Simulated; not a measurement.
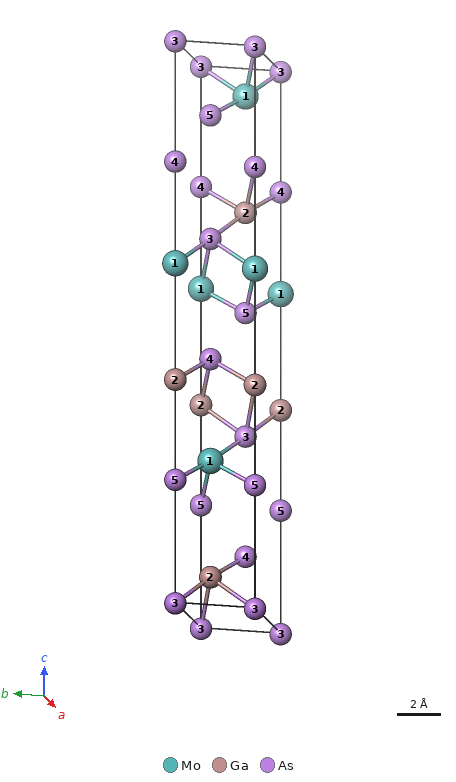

Figure 1. The structure as given in the input (ball-and-stick view of the cell 3 times as large as that of the calculation, set on its symmetry axes, seen at an oblique angle; atoms are numbered from 1 in the order of the input). An atom can appear more than once, as a periodic image.

**Geometry relaxation of GaMoAs$_{3}$ (part 1 of 2)**

GaMoAs$_{3}$ (R3m, 5 atoms in the cell), computed with DFT, PBEsol, plane waves, PAW, no spin polarisation.

The structure was built on a prototype by a generator; it need not be a known phase. Figures and captions count atoms from 1; the log counts them from 0 in places.

## Input file
```yaml
crystal:
  lattice:
    - [1.91714601, 1.10686476, 9.35251705]
    - [-1.91714601, 1.10686476, 9.35251705]
    - [0.0, -2.21372953, 9.35251705]
  atoms:
    - { symbol: Mo, position: [0.60325386, 0.60325386, 0.60325386] }
    - { symbol: Ga, position: [0.39636486, 0.39636486, 0.39636486] }
    - { symbol: As, position: [0.99815241, 0.99815241, 0.99815241] }
    - { symbol: As, position: [0.78426043, 0.78426043, 0.78426043] }
    - { symbol: As, position: [0.21796744, 0.21796744, 0.21796744] }
kpoints:
  mp_grid: { grid: [6, 6, 6] }
hamiltonian:
  xc: pbesol
scf:
  occupations: { method: fermi_dirac, width: 0.03 }
relax:
  f_tol: 0.01
  cell: {}
  max_steps: 120
```

Run on 2 threads of Arm Neoverse V2, 24 GiB of memory available, shared host.

Launch command:
```bash
dft run input.yaml --threads 2 --pin off --max-ram 2211MiB --backend cpu --events-out ev --progress --plain --runs-dir out
```

## What the program printed
```
basis.fft_grid_basis auto: the FFT boxes are laid along the combinations [[1, 0, -1], [0, 1, -1], [0, 0, 1]] of the cell's own vectors, 3.834, 3.834 and 9.611 Å long. The dense box has 27×27×72 points. Along the cell's own vectors, as sized, it would have 72×72×72, 7.11 times as many. Of the 6 symmetry operations that the crystal satisfies within crystal.symmetry.tolerance (time reversal apart; of a slab, those that keep its plane) the dense box along the cell's own vectors carries 6, and the one as laid loses 4 of those. basis.fft_grid_basis: typed keeps the cell's own vectors: state it where this run's energies or levels are differenced outside the engine with another run's, or held beside a run that keeps those vectors.
Engine: dft, aarch64-unknown-linux-gnu
Pseudopotentials: kind: paw
Pseudopotential: Mo, paw, valence charge 14, recommended cutoff 420 eV (normal), Mo.paw
Pseudopotential: Ga, paw, valence charge 13, recommended cutoff 420 eV (normal), Ga.paw
Pseudopotential: As, paw, valence charge 15, recommended cutoff 420 eV (normal), As.paw
Functional definition: PBEsol
  exchange = pbesol_x
  correlation = pbesol_c
Crystal: 5 atoms, lattice volume = 119.077 Å³
Basis set: ecut = 420 eV, 2347 PW (Γ), FFT grids on a1−a3, a2−a3, a3, exchange–correlation on 54×54×144 points (8 copies of the dense FFT grid, shifted against one another)
Bands: 44, of which v1, the nominal top of the filled ones, is band 36 counted from 1 (35 counted from 0)
Symmetry: 6 space group operations
Space group: R3m (ITA 160), of the structure as read, at distance tolerance 4.9e-5 Å
k-points: 32 of 216 (time reversal used)
Non-local potential: Mo, projectors of the file, l = 0: 3, l = 1: 2, l = 2: 2, l = 3: 1
Non-local potential: Ga, projectors of the file, l = 0: 2, l = 1: 2, l = 2: 3, l = 3: 1
Non-local potential: As, projectors of the file, l = 0: 2, l = 1: 2, l = 2: 3, l = 3: 1
PAW form: soft (Blöchl's): semilocal exchange-correlation on the pseudo side does not see the compensation charge
PAW frozen core: Mo, regenerated for the run's functional, and the local potential with it (the file was generated under x = pbe(κ = 0.804, μ = 0.2195149727645171), c = pbe(β = 0.06672455060314922))
PAW frozen core: Ga, regenerated for the run's functional, and the local potential with it (the file was generated under x = pbe(κ = 0.804, μ = 0.2195149727645171), c = pbe(β = 0.06672455060314922))
PAW frozen core: As, regenerated for the run's functional, and the local potential with it (the file was generated under x = pbe(κ = 0.804, μ = 0.2195149727645171), c = pbe(β = 0.06672455060314922))
PAW one-centre angular grid: Mo, 590 points (default); XC on 64 Gauss nodes
PAW one-centre angular grid: Ga, 590 points (default); XC on 64 Gauss nodes
PAW one-centre angular grid: As, 590 points (default); XC on 64 Gauss nodes
Initial density: superposition of atomic densities (neutral atoms: chi_scale 0, normalization atom), corrected by the library's trained network
Initial wavefunctions: pseudopotential atomic-orbital guess
Functional: x = pbesol(κ = 0.804, μ = 0.12345679012345678), c = pbesol(β = 0.046)
SCF iter   1: F=—  HF=-23077.539280 eV  |F-HF|=—  |Δ(HF+E_count)|=         —  Δρ=3.96e-3  dr2=3.66e-2  ethr=1.77e-3  ⟨swp⟩=6.0  Hψ=4888  notcnv=0
preconditioner: auto → LDOS  [metal: Δε(μ)=0.033 eV  Ē_g=9.904 eV  σ=0.030 eV  W_gap=0.27  n_scr=36 (ndim 8)  ℏωp=19.8 eV  f_vac=0.016  D(μ)=4.22/eV (n_scr^D=36)  β→1.0]
SCF iter   2: F=—  HF=-23077.537831 eV  |F-HF|=—  |Δ(HF+E_count)|=   1.45e-3  Δρ=1.92e-3  dr2=5.80e-3  ethr=5.09e-5  ⟨swp⟩=2.2  Hψ=2996  notcnv=0  defer=51
SCF iter   3: F=—  HF=-23077.535629 eV  |F-HF|=—  |Δ(HF+E_count)|=   2.20e-3  Δρ=8.61e-4  dr2=1.19e-3  ethr=8.05e-6  ⟨swp⟩=2.0  Hψ=2682  notcnv=0  defer=51
SCF iter   4: F=—  HF=-23077.535187 eV  |F-HF|=—  |Δ(HF+E_count)|=   4.42e-4  Δρ=2.39e-4  dr2=1.36e-4  ethr=1.65e-6  ⟨swp⟩=3.0  Hψ=2760  notcnv=0  defer=51
SCF iter   5: F=—  HF=-23077.535163 eV  |F-HF|=—  |Δ(HF+E_count)|=   2.47e-5  Δρ=8.78e-5  dr2=1.26e-5  ethr=1.89e-7  ⟨swp⟩=2.0  Hψ=2452  notcnv=0  defer=51
SCF iter   6: F=—  HF=-23077.535164 eV  |F-HF|=—  |Δ(HF+E_count)|=   1.79e-6  Δρ=3.11e-5  dr2=3.08e-6  ethr=1.75e-8  ⟨swp⟩=2.0  Hψ=1682  notcnv=0  defer=51
SCF iter   7: F=—  HF=-23077.535164 eV  |F-HF|=—  |Δ(HF+E_count)|=   1.23e-8  Δρ=8.36e-6  dr2=1.88e-7  ethr=4.27e-9  ⟨swp⟩=2.0  Hψ=1575  notcnv=0  defer=51
SCF iter   8: F=-23077.535164 eV  HF=-23077.535164 eV  |F-HF|=4.41e-9  |Δ(HF+E_count)|=   1.33e-8  Δρ=1.98e-6  dr2=6.79e-9  ethr=1.39e-10  ⟨swp⟩=4.0  Hψ=4195  notcnv=0
SCF 1 converged in 8 iterations: F = -23077.535164 eV  dr2 = 6.79e-9
  greatest PAW one-centre occupation: 0.999 electrons in one spin orbital (limit 2), on the As atom at site 4 (counted from 0), in its partial waves of l = 2
relax step   1: F+E_penalty+E_count = -23077.53516448 eV  Δ(F+E_penalty+E_count) = +0.000e0 eV  max|allowed force component| = 8.777e-1 eV/Å  Δτ_max = 0.0000 Å  P = -14.260 GPa  Ω = 119.077 Å³  (8 SCF iters, dr2 threshold 1.00e-7 eV, accepted)
Crystal: 5 atoms, lattice volume = 105.288 Å³
Basis set: ecut = 420 eV, 2011 PW (Γ), FFT grids on a1−a3, a2−a3, a3, exchange–correlation on 54×54×144 points (8 copies of the dense FFT grid, shifted against one another)
Initial density: handed on by an earlier stage of this run
Initial wavefunctions: those handed on with the density
iter 1 solved again at ethr=5.36e-4 eV; its pass at ethr=3.10e-3 eV (dr2=3.86e-1 eV) is discarded
SCF iter   1: F=—  HF=-23078.701553 eV  |F-HF|=—  |Δ(HF+E_count)|=         —  Δρ=8.31e-3  dr2=3.85e-1  ethr=5.36e-4  ⟨swp⟩=1.6  Hψ=6401  notcnv=0
preconditioner: auto → Kerker (q_TF=auto, 2.561 Å⁻¹)  [metal: Δε(μ)=0.055 eV  Ē_g=10.608 eV  σ=0.030 eV  W_gap=0.40  n_scr=36 (ndim 8)  ℏωp=21.1 eV  f_vac=0.007  D(μ)=2.39/eV (n_scr^D=10)]
SCF iter   2: F=—  HF=-23078.681054 eV  |F-HF|=—  |Δ(HF+E_count)|=   2.05e-2  Δρ=5.00e-3  dr2=1.75e-1  ethr=5.34e-4  ⟨swp⟩=1.4  Hψ=1423  notcnv=0
preconditioner: auto → Resta (q_TF=auto, 2.561 Å⁻¹)  ε∞=5.0  [insulator: Δε(μ)=0.077 eV  Ē_g=10.570 eV  σ=0.030 eV  W_gap=0.52  n_scr=36 (ndim 8)  ℏωp=21.1 eV  f_vac=0.008  D(μ)=2.69/eV (n_scr^D=18)  ε∞_Penn≈5.0]
SCF iter   3: F=—  HF=-23078.665987 eV  |F-HF|=—  |Δ(HF+E_count)|=   1.51e-2  Δρ=1.60e-3  dr2=8.02e-3  ethr=2.43e-4  ⟨swp⟩=2.8  Hψ=1754  notcnv=0
SCF iter   4: F=—  HF=-23078.664838 eV  |F-HF|=—  |Δ(HF+E_count)|=   1.15e-3  Δρ=6.44e-4  dr2=6.77e-4  ethr=1.11e-5  ⟨swp⟩=2.0  Hψ=2335  notcnv=0  defer=8
SCF iter   5: F=—  HF=-23078.664776 eV  |F-HF|=—  |Δ(HF+E_count)|=   6.19e-5  Δρ=2.85e-4  dr2=3.27e-4  ethr=9.40e-7  ⟨swp⟩=2.0  Hψ=1638  notcnv=0  defer=8
SCF iter   6: F=—  HF=-23078.664752 eV  |F-HF|=—  |Δ(HF+E_count)|=   2.44e-5  Δρ=9.44e-5  dr2=2.07e-5  ethr=4.54e-7  ⟨swp⟩=2.0  Hψ=1554  notcnv=0  defer=8
SCF iter   7: F=—  HF=-23078.664753 eV  |F-HF|=—  |Δ(HF+E_count)|=   1.23e-6  Δρ=4.20e-5  dr2=8.43e-6  ethr=2.88e-8  ⟨swp⟩=2.0  Hψ=2178  notcnv=0  defer=8
SCF iter   8: F=-23078.664753 eV  HF=-23078.664753 eV  |F-HF|=7.57e-8  |Δ(HF+E_count)|=   3.04e-7  Δρ=1.24e-5  dr2=2.91e-7  ethr=6.94e-10  ⟨swp⟩=3.2  Hψ=5215  notcnv=0
SCF 2 converged in 8 iterations: F = -23078.664753 eV  dr2 = 2.91e-7
relax step   2: F+E_penalty+E_count = -23078.66475319 eV  Δ(F+E_penalty+E_count) = -1.130e0 eV  max|allowed force component| = 6.631e-1 eV/Å  Δτ_max = 0.0699 Å  P = -6.959 GPa  Ω = 105.288 Å³  energy of the carried Pulay correction = +1.991e-3 eV  (8 SCF iters, dr2 threshold 5.00e-7 eV, accepted)
Crystal: 5 atoms, lattice volume = 94.998 Å³
Basis set: ecut = 420 eV, 1861 PW (Γ), FFT grids on a1−a3, a2−a3, a3, exchange–correlation on 54×54×144 points (8 copies of the dense FFT grid, shifted against one another)
iter 1 solved again at ethr=1.34e-4 eV; its pass at ethr=3.10e-3 eV (dr2=9.66e-2 eV) is discarded
SCF iter   1: F=—  HF=-23079.348884 eV  |F-HF|=—  |Δ(HF+E_count)|=         —  Δρ=9.74e-3  dr2=9.60e-2  ethr=1.34e-4  ⟨swp⟩=2.4  Hψ=7546  notcnv=0
preconditioner: auto → Kerker (q_TF=auto, 2.605 Å⁻¹)  [metal: Δε(μ)=0.046 eV  Ē_g=11.026 eV  σ=0.030 eV  W_gap=0.33  n_scr=30 (ndim 8)  ℏωp=22.2 eV  f_vac=0.001  D(μ)=3.21/eV (n_scr^D=30)]
SCF iter   2: F=—  HF=-23079.338594 eV  |F-HF|=—  |Δ(HF+E_count)|=   1.03e-2  Δρ=5.73e-3  dr2=3.55e-2  ethr=1.33e-4  ⟨swp⟩=2.3  Hψ=1670  notcnv=0
SCF iter   3: F=—  HF=-23079.335659 eV  |F-HF|=—  |Δ(HF+E_count)|=   2.94e-3  Δρ=1.74e-3  dr2=2.93e-3  ethr=4.92e-5  ⟨swp⟩=3.0  Hψ=2414  notcnv=0
SCF iter   4: F=—  HF=-23079.333138 eV  |F-HF|=—  |Δ(HF+E_count)|=   2.52e-3  Δρ=7.13e-4  dr2=6.60e-4  ethr=4.07e-6  ⟨swp⟩=2.9  Hψ=2460  notcnv=0
SCF iter   5: F=—  HF=-23079.333092 eV  |F-HF|=—  |Δ(HF+E_count)|=   4.54e-5  Δρ=2.23e-4  dr2=1.20e-4  ethr=9.17e-7  ⟨swp⟩=2.0  Hψ=2309  notcnv=0
SCF iter   6: F=—  HF=-23079.333065 eV  |F-HF|=—  |Δ(HF+E_count)|=   2.72e-5  Δρ=9.06e-5  dr2=3.52e-5  ethr=1.66e-7  ⟨swp⟩=2.0  Hψ=1710  notcnv=0
SCF iter   7: F=—  HF=-23079.333063 eV  |F-HF|=—  |Δ(HF+E_count)|=   2.06e-6  Δρ=3.85e-5  dr2=4.73e-6  ethr=4.89e-8  ⟨swp⟩=2.0  Hψ=2250  notcnv=0
SCF iter   8: F=—  HF=-23079.333062 eV  |F-HF|=—  |Δ(HF+E_count)|=   1.39e-6  Δρ=1.47e-5  dr2=5.23e-7  ethr=6.57e-9  ⟨swp⟩=2.0  Hψ=2202  notcnv=0
SCF iter   9: F=-23079.333061 eV  HF=-23079.333062 eV  |F-HF|=9.13e-8  |Δ(HF+E_count)|=   1.54e-8  Δρ=5.77e-6  dr2=1.04e-7  ethr=6.94e-10  ⟨swp⟩=4.7  Hψ=5019  notcnv=0
SCF 3 converged in 9 iterations: F = -23079.333061 eV  dr2 = 1.04e-7
relax step   3: F+E_penalty+E_count = -23079.33306145 eV  Δ(F+E_penalty+E_count) = -6.683e-1 eV  max|allowed force component| = 9.583e-1 eV/Å  Δτ_max = 0.1553 Å  P = -2.231 GPa  Ω = 94.998 Å³  energy of the carried Pulay correction = +3.645e-3 eV  (9 SCF iters, dr2 threshold 5.00e-7 eV, accepted)
Crystal: 5 atoms, lattice volume = 87.405 Å³
Basis set: ecut = 420 eV, 1735 PW (Γ), FFT grids on a1−a3, a2−a3, a3, exchange–correlation on 54×54×144 points (8 copies of the dense FFT grid, shifted against one another)
iter 1 solved again at ethr=3.68e-4 eV; its pass at ethr=3.10e-3 eV (dr2=2.65e-1 eV) is discarded
SCF iter   1: F=—  HF=-23079.747057 eV  |F-HF|=—  |Δ(HF+E_count)|=         —  Δρ=1.02e-2  dr2=2.66e-1  ethr=3.68e-4  ⟨swp⟩=2.0  Hψ=7997  notcnv=0
preconditioner: auto → Kerker (q_TF=auto, 2.642 Å⁻¹)  [metal: Δε(μ)=0.038 eV  Ē_g=11.256 eV  σ=0.030 eV  W_gap=0.29  n_scr=30 (ndim 8)  ℏωp=23.2 eV  f_vac=0.000  D(μ)=2.66/eV (n_scr^D=18)]
SCF iter   2: F=—  HF=-23079.729051 eV  |F-HF|=—  |Δ(HF+E_count)|=   1.80e-2  Δρ=6.13e-3  dr2=1.17e-1  ethr=3.68e-4  ⟨swp⟩=2.3  Hψ=2183  notcnv=0
SCF iter   3: F=—  HF=-23079.723061 eV  |F-HF|=—  |Δ(HF+E_count)|=   5.99e-3  Δρ=2.83e-3  dr2=1.10e-2  ethr=1.62e-4  ⟨swp⟩=3.2  Hψ=2804  notcnv=0
SCF iter   4: F=—  HF=-23079.715637 eV  |F-HF|=—  |Δ(HF+E_count)|=   7.42e-3  Δρ=1.06e-3  dr2=1.73e-3  ethr=1.53e-5  ⟨swp⟩=3.0  Hψ=3338  notcnv=0
SCF iter   5: F=—  HF=-23079.715403 eV  |F-HF|=—  |Δ(HF+E_count)|=   2.34e-4  Δρ=3.42e-4  dr2=2.02e-4  ethr=2.40e-6  ⟨swp⟩=2.0  Hψ=2495  notcnv=0
SCF iter   6: F=—  HF=-23079.715319 eV  |F-HF|=—  |Δ(HF+E_count)|=   8.39e-5  Δρ=1.62e-4  dr2=5.40e-5  ethr=2.80e-7  ⟨swp⟩=2.0  Hψ=2508  notcnv=0
SCF iter   7: F=—  HF=-23079.715306 eV  |F-HF|=—  |Δ(HF+E_count)|=   1.32e-5  Δρ=8.67e-5  dr2=1.18e-5  ethr=7.50e-8  ⟨swp⟩=3.6  Hψ=2597  notcnv=0
SCF iter   8: F=—  HF=-23079.715304 eV  |F-HF|=—  |Δ(HF+E_count)|=   1.13e-6  Δρ=1.66e-5  dr2=8.04e-7  ethr=1.64e-8  ⟨swp⟩=2.0  Hψ=1991  notcnv=0
SCF iter   9: F=-23079.715304 eV  HF=-23079.715304 eV  |F-HF|=1.18e-7  |Δ(HF+E_count)|=   6.31e-8  Δρ=5.42e-6  dr2=1.07e-7  ethr=6.94e-10  ⟨swp⟩=5.1  Hψ=6051  notcnv=0
SCF 4 converged in 9 iterations: F = -23079.715304 eV  dr2 = 1.07e-7
relax step   4: F+E_penalty+E_count = -23079.71530425 eV  Δ(F+E_penalty+E_count) = -3.822e-1 eV  max|allowed force component| = 5.409e-1 eV/Å  Δτ_max = 0.1948 Å  P = +0.317 GPa  Ω = 87.405 Å³  energy of the carried Pulay correction = +4.972e-3 eV  (9 SCF iters, dr2 threshold 5.00e-7 eV, accepted)
Crystal: 5 atoms, lattice volume = 86.592 Å³
Basis set: ecut = 420 eV, 1723 PW (Γ), FFT grids on a1−a3, a2−a3, a3, exchange–correlation on 54×54×144 points (8 copies of the dense FFT grid, shifted against one another)
iter 1 solved again at ethr=8.36e-5 eV; its pass at ethr=3.10e-3 eV (dr2=6.02e-2 eV) is discarded
SCF iter   1: F=—  HF=-23079.757635 eV  |F-HF|=—  |Δ(HF+E_count)|=         —  Δρ=5.51e-3  dr2=4.71e-2  ethr=8.36e-5  ⟨swp⟩=3.1  Hψ=7059  notcnv=0
preconditioner: auto → Resta (q_TF=auto, 2.646 Å⁻¹)  ε∞=5.3  [insulator: Δε(μ)=0.099 eV  Ē_g=11.256 eV  σ=0.030 eV  W_gap=0.56  n_scr=30 (ndim 8)  ℏωp=23.3 eV  f_vac=0.000  D(μ)=1.67/eV (n_scr^D=4)  ε∞_Penn≈5.3]
SCF iter   2: F=—  HF=-23079.752477 eV  |F-HF|=—  |Δ(HF+E_count)|=   5.16e-3  Δρ=3.04e-3  dr2=9.39e-3  ethr=6.54e-5  ⟨swp⟩=2.2  Hψ=1675  notcnv=0
SCF iter   3: F=—  HF=-23079.751228 eV  |F-HF|=—  |Δ(HF+E_count)|=   1.25e-3  Δρ=6.05e-4  dr2=2.54e-4  ethr=1.30e-5  ⟨swp⟩=2.1  Hψ=2360  notcnv=0
SCF iter   4: F=—  HF=-23079.751094 eV  |F-HF|=—  |Δ(HF+E_count)|=   1.35e-4  Δρ=3.04e-4  dr2=6.14e-5  ethr=3.53e-7  ⟨swp⟩=3.0  Hψ=2651  notcnv=0
SCF iter   5: F=—  HF=-23079.751068 eV  |F-HF|=—  |Δ(HF+E_count)|=   2.57e-5  Δρ=1.29e-4  dr2=1.03e-5  ethr=8.52e-8  ⟨swp⟩=2.3  Hψ=1976  notcnv=0
SCF iter   6: F=—  HF=-23079.751064 eV  |F-HF|=—  |Δ(HF+E_count)|=   3.81e-6  Δρ=3.91e-5  dr2=9.94e-7  ethr=1.43e-8  ⟨swp⟩=2.3  Hψ=2611  notcnv=0
SCF iter   7: F=-23079.751063 eV  HF=-23079.751064 eV  |F-HF|=7.37e-8  |Δ(HF+E_count)|=   6.74e-7  Δρ=9.61e-6  dr2=8.27e-8  ethr=6.94e-10  ⟨swp⟩=5.9  Hψ=6257  notcnv=0
SCF 5 converged in 7 iterations: F = -23079.751063 eV  dr2 = 8.27e-8
relax step   5: F+E_penalty+E_count = -23079.75106345 eV  Δ(F+E_penalty+E_count) = -3.576e-2 eV  max|allowed force component| = 2.226e-1 eV/Å  Δτ_max = 0.1123 Å  P = +1.345 GPa  Ω = 86.592 Å³  energy of the carried Pulay correction = +5.120e-3 eV  (7 SCF iters, dr2 threshold 5.00e-7 eV, accepted)
Crystal: 5 atoms, lattice volume = 88.163 Å³
Basis set: ecut = 420 eV, 1753 PW (Γ), FFT grids on a1−a3, a2−a3, a3, exchange–correlation on 54×54×144 points (8 copies of the dense FFT grid, shifted against one another)
iter 1 solved again at ethr=9.61e-5 eV; its pass at ethr=3.10e-3 eV (dr2=6.92e-2 eV) is discarded
SCF iter   1: F=—  HF=-23079.763792 eV  |F-HF|=—  |Δ(HF+E_count)|=         —  Δρ=4.51e-3  dr2=6.96e-2  ethr=9.61e-5  ⟨swp⟩=2.4  Hψ=7841  notcnv=0
preconditioner: auto → Kerker (q_TF=auto, 2.638 Å⁻¹)  [metal: Δε(μ)=0.091 eV  Ē_g=11.135 eV  σ=0.030 eV  W_gap=0.47  n_scr=30 (ndim 8)  ℏωp=23.1 eV  f_vac=0.000  D(μ)=1.51/eV (n_scr^D=4)]
SCF iter   2: F=—  HF=-23079.760351 eV  |F-HF|=—  |Δ(HF+E_count)|=   3.44e-3  Δρ=2.63e-3  dr2=2.93e-2  ethr=9.61e-5  ⟨swp⟩=2.2  Hψ=1504  notcnv=0
SCF iter   3: F=—  HF=-23079.758262 eV  |F-HF|=—  |Δ(HF+E_count)|=   2.09e-3  Δρ=4.32e-4  dr2=6.37e-4  ethr=4.07e-5  ⟨swp⟩=3.1  Hψ=1915  notcnv=0
SCF iter   4: F=—  HF=-23079.758270 eV  |F-HF|=—  |Δ(HF+E_count)|=   7.34e-6  Δρ=3.05e-4  dr2=1.15e-4  ethr=8.85e-7  ⟨swp⟩=2.5  Hψ=2523  notcnv=0
SCF iter   5: F=—  HF=-23079.758236 eV  |F-HF|=—  |Δ(HF+E_count)|=   3.37e-5  Δρ=8.85e-5  dr2=2.31e-5  ethr=1.59e-7  ⟨swp⟩=2.0  Hψ=2520  notcnv=0
SCF iter   6: F=—  HF=-23079.758235 eV  |F-HF|=—  |Δ(HF+E_count)|=   8.46e-7  Δρ=3.85e-5  dr2=2.74e-6  ethr=3.21e-8  ⟨swp⟩=2.0  Hψ=1625  notcnv=0
SCF iter   7: F=—  HF=-23079.758234 eV  |F-HF|=—  |Δ(HF+E_count)|=   7.96e-7  Δρ=2.35e-5  dr2=9.93e-7  ethr=6.94e-10  ⟨swp⟩=5.9  Hψ=6717  notcnv=0
SCF iter   8: F=-23079.758234 eV  HF=-23079.758234 eV  |F-HF|=8.24e-8  |Δ(HF+E_count)|=   1.65e-7  Δρ=7.15e-6  dr2=1.10e-7  ethr=6.94e-10  ⟨swp⟩=5.0  Hψ=5458  notcnv=0
SCF 6 converged in 8 iterations: F = -23079.758234 eV  dr2 = 1.10e-7
relax step   6: F+E_penalty+E_count = -23079.75823418 eV  Δ(F+E_penalty+E_count) = -7.171e-3 eV  max|allowed force component| = 4.761e-2 eV/Å  Δτ_max = 0.0434 Å  P = -0.457 GPa  Ω = 88.163 Å³  energy of the carried Pulay correction = +4.835e-3 eV  (8 SCF iters, dr2 threshold 5.00e-7 eV, accepted)
Crystal: 5 atoms, lattice volume = 87.831 Å³
Basis set: ecut = 420 eV, 1747 PW (Γ), FFT grids on a1−a3, a2−a3, a3, exchange–correlation on 54×54×144 points (8 copies of the dense FFT grid, shifted against one another)
iter 1 solved again at ethr=6.85e-6 eV; its pass at ethr=3.10e-3 eV (dr2=4.93e-3 eV) is discarded
SCF iter   1: F=—  HF=-23079.762191 eV  |F-HF|=—  |Δ(HF+E_count)|=         —  Δρ=1.18e-3  dr2=4.51e-3  ethr=6.85e-6  ⟨swp⟩=3.0  Hψ=6912  notcnv=0
preconditioner: auto → Kerker (q_TF=auto, 2.639 Å⁻¹)  [metal: Δε(μ)=0.088 eV  Ē_g=11.178 eV  σ=0.030 eV  W_gap=0.46  n_scr=30 (ndim 8)  ℏωp=23.1 eV  f_vac=0.000  D(μ)=1.69/eV (n_scr^D=4)]
SCF iter   2: F=—  HF=-23079.761972 eV  |F-HF|=—  |Δ(HF+E_count)|=   2.19e-4  Δρ=6.80e-4  dr2=1.80e-3  ethr=6.26e-6  ⟨swp⟩=1.0  Hψ=1409  notcnv=0
SCF iter   3: F=—  HF=-23079.761842 eV  |F-HF|=—  |Δ(HF+E_count)|=   1.30e-4  Δρ=9.89e-5  dr2=3.72e-5  ethr=2.50e-6  ⟨swp⟩=1.1  Hψ=1410  notcnv=0
SCF iter   4: F=—  HF=-23079.761839 eV  |F-HF|=—  |Δ(HF+E_count)|=   3.03e-6  Δρ=5.88e-5  dr2=5.40e-6  ethr=5.17e-8  ⟨swp⟩=2.4  Hψ=2591  notcnv=0
iter 5 did not close the SCF: its close was put off for the readings that it lacked (scf_convergence_deferred on its scf_iter line)
SCF iter   5: F=-23079.761837 eV  HF=-23079.761838 eV  |F-HF|=4.02e-7  |Δ(HF+E_count)|=   1.36e-6  Δρ=1.45e-5  dr2=4.68e-7  ethr=7.51e-9  ⟨swp⟩=2.0  Hψ=2521  notcnv=0
SCF iter   6: F=-23079.761837 eV  HF=-23079.761838 eV  |F-HF|=1.96e-7  |Δ(HF+E_count)|=   1.51e-8  Δρ=8.85e-6  dr2=1.21e-7  ethr=6.51e-10  ⟨swp⟩=3.8  Hψ=6922  notcnv=0
SCF 7 converged in 6 iterations: F = -23079.761837 eV  dr2 = 1.21e-7
```

The PBEsol relaxation behind this (5 atoms in its input) took 61 s on 2 threads of Arm Neoverse V2. The machine was shared, and the program was a development build.
